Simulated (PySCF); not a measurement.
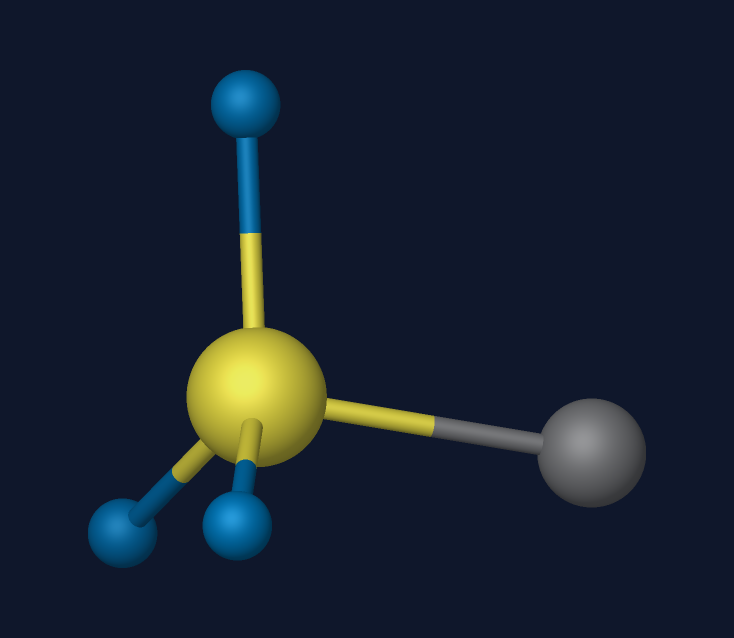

Ball-and-stick drawing of a structure. Every bond is drawn as one stick, whatever its order. Colours: niobium yellow, sulfur grey, hydrogen blue.

Charge 0, singlet. Computed geometry: PBE0/def2-TZVP with core potentials optimisation.

Describe the molecule.

The molecule is H3NbS. This geometry has C3v symmetry. Coordination: 1 Nb tetrahedral.

The search tried a few shapes and spins; others may lie lower.

Timing: the calculation behind this (5 atoms in its input) took 21 s (wall time) on 4 threads (processor not recorded).
